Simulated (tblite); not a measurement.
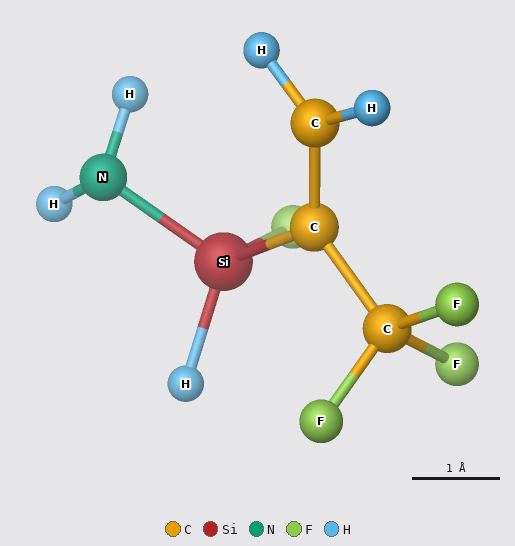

Figure 1. The starting structure (ball-and-stick view, seen at a tilt).

# Geometry relaxation, with input and output: C₃H₅F₄NSi (part 1 of 3)

System: C₃H₅F₄NSi.
Method: GFN2-xTB geometry optimisation, gas phase (tblite 0.8.0).

It belongs to a series of runs on one base structure; here: H on C replaced by CF3.

Log:
```
step      E/eV     max force
  0    -887.10200    1.887
  1    -887.21413    1.264
  2    -887.25413    0.615
  3    -887.29289    0.598
  4    -887.34163    0.464
  5    -887.36632    0.406
  6    -887.39423    0.328
  7    -887.41525    0.348
  8    -887.43008    0.278
  9    -887.43893    0.238
 10    -887.44601    0.229
 11    -887.45208    0.181
 12    -887.45664    0.165
 13    -887.45965    0.129
 14    -887.46168    0.101
 15    -887.46313    0.091
 16    -887.46431    0.098
 17    -887.46554    0.099
 18    -887.46681    0.083
 19    -887.46782    0.075
 20    -887.46843    0.069
 21    -887.46883    0.061
 22    -887.46923    0.061
 23    -887.46970    0.065
 24    -887.47015    0.053
 25    -887.47048    0.043
 26    -887.47070    0.045
 27    -887.47090    0.046
 28    -887.47115    0.064
 29    -887.47151    0.072
 30    -887.47193    0.062
 31    -887.47229    0.045
 32    -887.47256    0.054
 33    -887.47283    0.054
 34    -887.47325    0.070
 35    -887.47381    0.070
 36    -887.47432    0.050
 37    -887.47462    0.042
 38    -887.47480    0.033
 39    -887.47493    0.029
 40    -887.47504    0.031
 41    -887.47513    0.025
 42    -887.47522    0.023
 43    -887.47533    0.030
 44    -887.47545    0.031
 45    -887.47556    0.028
 46    -887.47564    0.029
 47    -887.47574    0.029
 48    -887.47588    0.035
 49    -887.47608    0.040
 50    -887.47630    0.043
 51    -887.47651    0.032
 52    -887.47673    0.032
 53    -887.47702    0.051
 54    -887.47722    0.074
 55    -887.47767    0.082
 56    -887.47798    0.069
 57    -887.47854    0.046
 58    -887.47882    0.060
 59    -887.47896    0.049
 60    -887.47907    0.040
 61    -887.47916    0.027
 62    -887.47937    0.022
 63    -887.47959    0.031
 64    -887.47983    0.042
 65    -887.47998    0.042
 66    -887.48015    0.028
 67    -887.48029    0.025
 68    -887.48038    0.055
 69    -887.48047    0.037
 70    -887.48059    0.032
 71    -887.48081    0.051
 72    -887.48090    0.047
 73    -887.48118    0.097
 74    -887.48168    0.062
 75    -887.48162    0.310
 76    -887.48248    0.049
 77    -887.48300    0.128
 78    -887.48333    0.279
 79    -887.48433    0.252
 80    -887.48683    0.414
 81    -887.49087    0.305
 82    -887.45493    1.844
 83    -887.49728    0.168
 84    -887.50102    0.217
 85    -887.50903    0.717
 86    -887.51669    0.407
 87    -887.52337    0.817
 88    -887.53174    0.168
 89    -887.53488    0.287
 90    -887.53608    0.103
 91    -887.53700    0.104
 92    -887.53901    0.105
 93    -887.54102    0.094
 94    -887.54420    0.112
 95    -887.54676    0.119
 96    -887.54865    0.105
 97    -887.54953    0.101
 98    -887.55007    0.128
 99    -887.55124    0.145
100    -887.55295    0.165
101    -887.55474    0.109
102    -887.55593    0.107
103    -887.55610    0.156
104    -887.55668    0.045
105    -887.55681    0.041
106    -887.55697    0.029
107    -887.55702    0.025
108    -887.55708    0.026
109    -887.55717    0.029
110    -887.55727    0.042
111    -887.55746    0.037
112    -887.55766    0.048
113    -887.55780    0.016
114    -887.55784    0.011
115    -887.55786    0.011
116    -887.55788    0.013
117    -887.55790    0.021
118    -887.55792    0.027
119    -887.55796    0.034
120    -887.55803    0.040
121    -887.55816    0.046
122    -887.55836    0.058
123    -887.55860    0.048
124    -887.55882    0.035
125    -887.55897    0.033
126    -887.55908    0.034
127    -887.55922    0.034
128    -887.55942    0.040
129    -887.55978    0.052
130    -887.56048    0.073
131    -887.56145    0.094
132    -887.56229    0.073
133    -887.56313    0.111
134    -887.56430    0.087
135    -887.56504    0.059
136    -887.56593    0.082
137    -887.56636    0.051
138    -887.56688    0.045
139    -887.56763    0.063
140    -887.56814    0.098
141    -887.56875    0.072
142    -887.56927    0.115
143    -887.57014    0.110
144    -887.57123    0.077
145    -887.57230    0.155
146    -887.57415    0.127
147    -887.57635    0.176
148    -887.57921    0.126
149    -887.57666    0.377
150    -887.58381    0.227
151    -887.58649    0.211
152    -887.59111    0.268
153    -887.59367    0.317
154    -887.59717    0.224
155    -887.60318    0.302
156    -887.60307    0.424
157    -887.60839    0.176
158    -887.60931    0.132
159    -887.61154    0.311
160    -887.60999    0.288
161    -887.61444    0.097
162    -887.61500    0.085
163    -887.61587    0.089
164    -887.61668    0.092
165    -887.61749    0.089
166    -887.61822    0.128
167    -887.61917    0.107
168    -887.61977    0.054
169    -887.62035    0.075
170    -887.62069    0.068
171    -887.62122    0.060
172    -887.62163    0.048
173    -887.62201    0.051
174    -887.62226    0.033
175    -887.62251    0.057
176    -887.62279    0.034
177    -887.62306    0.054
178    -887.62329    0.041
179    -887.62357    0.043
180    -887.62384    0.047
181    -887.62424    0.058
182    -887.62458    0.052
183    -887.62490    0.039
184    -887.62514    0.038
185    -887.62533    0.043
186    -887.62550    0.047
187    -887.62570    0.049
188    -887.62593    0.059
189    -887.62619    0.053
190    -887.62650    0.047
191    -887.62679    0.034
192    -887.62702    0.027
193    -887.62718    0.027
194    -887.62727    0.028
195    -887.62734    0.022
196    -887.62741    0.020
197    -887.62748    0.018
198    -887.62757    0.033
199    -887.62768    0.041
200    -887.62785    0.043
201    -887.62811    0.045
202    -887.62850    0.059
203    -887.62903    0.077
204    -887.62967    0.087
205    -887.63031    0.093
206    -887.63089    0.080
207    -887.63138    0.100
208    -887.63206    0.056
209    -887.63269    0.045
210    -887.63319    0.051
211    -887.63342    0.029
212    -887.63350    0.034
213    -887.63355    0.013
214    -887.63357    0.018
215    -887.63360    0.021
216    -887.63364    0.021
217    -887.63367    0.018
218    -887.63370    0.014
219    -887.63372    0.012
220    -887.63374    0.011
221    -887.63375    0.008
```

Trajectory as extended XYZ (Å, eV, eV/Å), 34 of the 222 frames kept, from step=0 to step=221:
```
14
Properties=species:S:1:pos:R:3:forces:R:3 step=0 energy=-887.10200
C    -1.0781    0.5217    1.2737   -0.5390   0.2170  -1.3670
C    -0.6042    0.2540    0.0379   -0.7630   0.3300   1.6130
Si    1.0097   -0.5528   -0.2973    0.7030   0.2330  -1.5970
N     2.0902   -0.2888    0.9703    0.8510  -0.9690   1.3780
F     0.7954   -2.1365   -0.3156   -0.3660  -0.8090  -0.3520
C    -1.3189    0.5584   -1.2290   -0.6210   0.5160   0.3990
F    -2.5294    1.1294   -1.0078    0.2840  -0.1530  -0.3430
F    -1.5391   -0.5420   -1.9738    0.0920   0.3480   0.1080
F    -0.6220    1.4308   -2.0032   -0.3210  -0.4010   0.2080
H    -2.0595    1.0032    1.4045    0.5510  -0.2710  -0.0680
H    -0.5450    0.2909    2.1849    0.0550  -0.0040  -0.3710
H     1.6528   -0.0978   -1.5378   -0.2840  -0.2220   0.2100
H     1.7650   -0.8608    1.7702    0.4610   0.7150  -0.2180
H     2.9824   -0.7104    0.7007   -0.1020   0.4700   0.4000
14
Properties=species:S:1:pos:R:3:forces:R:3 step=7 energy=-887.41525
C    -1.1126    0.5363    1.2361    0.0070   0.0240   0.3180
C    -0.6021    0.2475    0.0531   -0.0530   0.0200  -0.1470
Si    1.0581   -0.5994   -0.3410    0.0040   0.1830   0.0500
N     2.1251   -0.3891    0.9896   -0.0280  -0.0800  -0.0640
F     0.7151   -2.1784   -0.4426   -0.1080  -0.0340  -0.2110
C    -1.3599    0.5795   -1.1883    0.0500   0.0050  -0.0670
F    -2.5712    1.1470   -1.0339    0.2730  -0.1440   0.1260
F    -1.5478   -0.5192   -1.9375   -0.1450  -0.0680  -0.1430
F    -0.6495    1.4269   -1.9611   -0.0470   0.1250  -0.0960
H    -2.0796    1.0100    1.3877    0.2600  -0.1280  -0.1300
H    -0.5413    0.2961    2.1180   -0.1200   0.0610   0.0580
H     1.6383   -0.1268   -1.5954   -0.1030  -0.1800   0.2790
H     1.8392   -0.7903    1.8728    0.0340   0.1140  -0.0340
H     3.0874   -0.6406    0.8204   -0.0240   0.1020   0.0610
14
Properties=species:S:1:pos:R:3:forces:R:3 step=13 energy=-887.45965
C    -1.0960    0.5321    1.2355   -0.0210   0.0070   0.0020
C    -0.5897    0.2400    0.0493   -0.0230  -0.0030  -0.0220
Si    1.0528   -0.6175   -0.3225    0.0660  -0.0750  -0.0520
N     2.1305   -0.4279    0.9893   -0.0140   0.0440   0.0690
F     0.6612   -2.1719   -0.5406   -0.0510  -0.0720  -0.0290
C    -1.3500    0.5730   -1.1929   -0.0410   0.0160  -0.0530
F    -2.5522    1.1332   -0.9970   -0.0310   0.0170   0.1240
F    -1.5716   -0.5075   -1.9611    0.0270  -0.0660   0.0020
F    -0.6714    1.4387   -1.9752    0.0610   0.0280   0.0170
H    -2.0590    1.0003    1.3592   -0.0440   0.0410  -0.0180
H    -0.5556    0.3071    2.1362    0.0410  -0.0170   0.0380
H     1.6275   -0.1709   -1.5670    0.1090   0.0290  -0.0500
H     1.8577   -0.7386    1.9078   -0.0170   0.0350   0.0260
H     3.1150   -0.5904    0.8571   -0.0610   0.0160  -0.0530
14
Properties=species:S:1:pos:R:3:forces:R:3 step=20 energy=-887.46843
C    -1.0907    0.5300    1.2319    0.0220  -0.0060  -0.0210
C    -0.5827    0.2281    0.0476    0.0040  -0.0090   0.0070
Si    1.0538   -0.6374   -0.3352    0.0060  -0.0270   0.0050
N     2.1092   -0.4184    0.9911    0.0310  -0.0250   0.0090
F     0.6392   -2.1858   -0.5707    0.0280   0.0200  -0.0080
C    -1.3468    0.5691   -1.1879   -0.0260   0.0060   0.0040
F    -2.5441    1.1272   -0.9602   -0.0590   0.0190  -0.0310
F    -1.5742   -0.5068   -1.9622    0.0010   0.0160   0.0050
F    -0.6731    1.4433   -1.9666   -0.0010  -0.0110   0.0200
H    -2.0516    1.0076    1.3455    0.0000   0.0170  -0.0010
H    -0.5557    0.3074    2.1368    0.0300  -0.0190   0.0210
H     1.6719   -0.1791   -1.5598    0.0180  -0.0230   0.0190
H     1.8513   -0.7114    1.9204   -0.0390   0.0350  -0.0450
H     3.0929   -0.5743    0.8472   -0.0130   0.0070   0.0150
14
Properties=species:S:1:pos:R:3:forces:R:3 step=27 energy=-887.47090
C    -1.0819    0.5282    1.2337    0.0060  -0.0060  -0.0330
C    -0.5849    0.2204    0.0462    0.0180  -0.0140   0.0030
Si    1.0528   -0.6454   -0.3411    0.0040  -0.0150  -0.0060
N     2.1036   -0.4221    0.9860   -0.0100   0.0070   0.0030
F     0.6430   -2.1927   -0.5872    0.0140   0.0110   0.0010
C    -1.3549    0.5696   -1.1843    0.0140  -0.0090   0.0000
F    -2.5541    1.1272   -0.9595    0.0020  -0.0020   0.0040
F    -1.5809   -0.5030   -1.9631   -0.0030   0.0190  -0.0140
F    -0.6767    1.4476   -1.9547   -0.0190  -0.0040  -0.0090
H    -2.0386    1.0148    1.3432   -0.0050   0.0120   0.0420
H    -0.5464    0.3013    2.1381    0.0100  -0.0020  -0.0050
H     1.6990   -0.1927   -1.5519   -0.0150   0.0020  -0.0200
H     1.8292   -0.6855    1.9182    0.0080   0.0160  -0.0020
H     3.0900   -0.5680    0.8544   -0.0230  -0.0160   0.0360
14
Properties=species:S:1:pos:R:3:forces:R:3 step=33 energy=-887.47283
C    -1.0710    0.5250    1.2318    0.0190  -0.0040  -0.0010
C    -0.5858    0.2098    0.0405    0.0000   0.0140  -0.0070
Si    1.0563   -0.6530   -0.3502   -0.0280   0.0220   0.0080
N     2.0931   -0.4184    0.9857   -0.0120   0.0140   0.0010
F     0.6574   -2.2012   -0.6013    0.0030  -0.0090   0.0030
C    -1.3599    0.5681   -1.1866    0.0060   0.0020   0.0110
F    -2.5588    1.1235   -0.9518    0.0090  -0.0100   0.0110
F    -1.5891   -0.4949   -1.9774    0.0070   0.0040   0.0150
F    -0.6865    1.4539   -1.9525   -0.0010  -0.0010   0.0090
H    -2.0197    1.0241    1.3646    0.0160  -0.0210  -0.0440
H    -0.5296    0.2932    2.1322    0.0240  -0.0100  -0.0240
H     1.7095   -0.2039   -1.5593   -0.0280   0.0090  -0.0030
H     1.8034   -0.6506    1.9203   -0.0350   0.0070   0.0400
H     3.0800   -0.5763    0.8816    0.0190  -0.0200  -0.0180
14
Properties=species:S:1:pos:R:3:forces:R:3 step=40 energy=-887.47504
C    -1.0520    0.5201    1.2281   -0.0010  -0.0020   0.0070
C    -0.5814    0.2044    0.0321    0.0000   0.0080  -0.0100
Si    1.0576   -0.6558   -0.3555    0.0130  -0.0030  -0.0060
N     2.0783   -0.4077    0.9913    0.0030  -0.0140   0.0010
F     0.6775   -2.2092   -0.6054   -0.0050  -0.0050   0.0030
C    -1.3621    0.5686   -1.1866   -0.0130   0.0090  -0.0050
F    -2.5616    1.1170   -0.9400   -0.0080   0.0020   0.0120
F    -1.5928   -0.4882   -1.9845    0.0120  -0.0130   0.0020
F    -0.6969    1.4635   -1.9484    0.0070   0.0040  -0.0020
H    -1.9970    1.0228    1.3677    0.0070  -0.0150  -0.0020
H    -0.4966    0.2801    2.1174   -0.0160   0.0140   0.0090
H     1.7000   -0.2053   -1.5695    0.0010   0.0090   0.0040
H     1.7650   -0.6093    1.9271    0.0090   0.0180  -0.0230
H     3.0613   -0.6015    0.9041   -0.0080  -0.0130   0.0110
14
Properties=species:S:1:pos:R:3:forces:R:3 step=47 energy=-887.47574
C    -1.0451    0.5171    1.2268   -0.0190   0.0130   0.0180
C    -0.5760    0.2058    0.0292   -0.0030  -0.0010   0.0100
Si    1.0596   -0.6586   -0.3619    0.0220   0.0060   0.0080
N     2.0769   -0.4116    0.9869    0.0100  -0.0010   0.0070
F     0.6804   -2.2135   -0.6052   -0.0030   0.0150  -0.0130
C    -1.3626    0.5703   -1.1856    0.0010  -0.0030  -0.0030
F    -2.5639    1.1130   -0.9337    0.0050  -0.0100   0.0010
F    -1.5888   -0.4869   -1.9841   -0.0080  -0.0110  -0.0040
F    -0.7039    1.4688   -1.9486    0.0060   0.0100   0.0040
H    -1.9922    1.0141    1.3670   -0.0200   0.0100  -0.0030
H    -0.4927    0.2838    2.1195    0.0090  -0.0120  -0.0090
H     1.7001   -0.1988   -1.5734    0.0020  -0.0130   0.0010
H     1.7504   -0.5801    1.9242    0.0050   0.0140  -0.0100
H     3.0572   -0.6240    0.9167   -0.0070  -0.0160  -0.0060
14
Properties=species:S:1:pos:R:3:forces:R:3 step=54 energy=-887.47722
C    -1.0353    0.5139    1.2254    0.0140  -0.0090  -0.0030
C    -0.5643    0.2072    0.0271   -0.0070  -0.0070   0.0100
Si    1.0711   -0.6562   -0.3746   -0.0290   0.0050  -0.0100
N     2.0815   -0.4227    0.9788    0.0060   0.0110   0.0540
F     0.6850   -2.2064   -0.6344    0.0040   0.0060  -0.0040
C    -1.3632    0.5678   -1.1805    0.0040   0.0010   0.0060
F    -2.5704    1.0883   -0.9108   -0.0160  -0.0030  -0.0300
F    -1.5803   -0.4852   -1.9872    0.0100   0.0220  -0.0020
F    -0.7252    1.4874   -1.9365   -0.0020  -0.0200  -0.0090
H    -1.9881    0.9998    1.3687    0.0030   0.0080  -0.0030
H    -0.4772    0.2842    2.1147   -0.0030  -0.0090   0.0280
H     1.7110   -0.2019   -1.5884    0.0040   0.0030  -0.0030
H     1.7130   -0.4552    1.9155    0.0670   0.0040  -0.0310
H     3.0417   -0.7216    0.9600   -0.0540  -0.0100  -0.0050
```

The GFN2-xTB geometry optimisation behind this (14 atoms in its input) took 2.6 s of wall time on one thread of Arm Neoverse N1, with a peak memory of 0.18 GiB. The host was shared with other jobs, which can slow a run.
